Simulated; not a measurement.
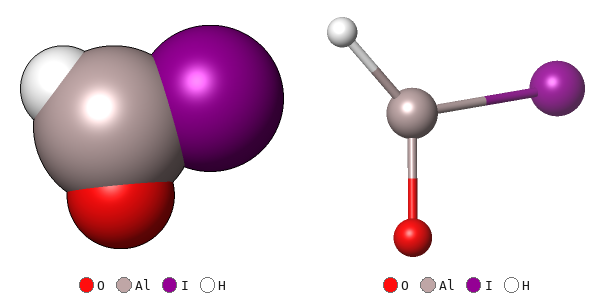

(Drawn from a calculation with the program.)

Two views of one molecule.

The species is neutral and a spin doublet.

Description:

It has 4 atoms: 1 aluminium, 1 hydrogen, 1 iodine and 1 oxygen (AlHIO). The point group is Cs. It is an open-shell species. All atoms lie on one plane. Coordination: 1 Al trigonal planar.

The run behind this (4 atoms in its input) took 14 s of wall time on 2 threads of Arm Neoverse V2. The host was shared, so the time is rough. The program was a development build.
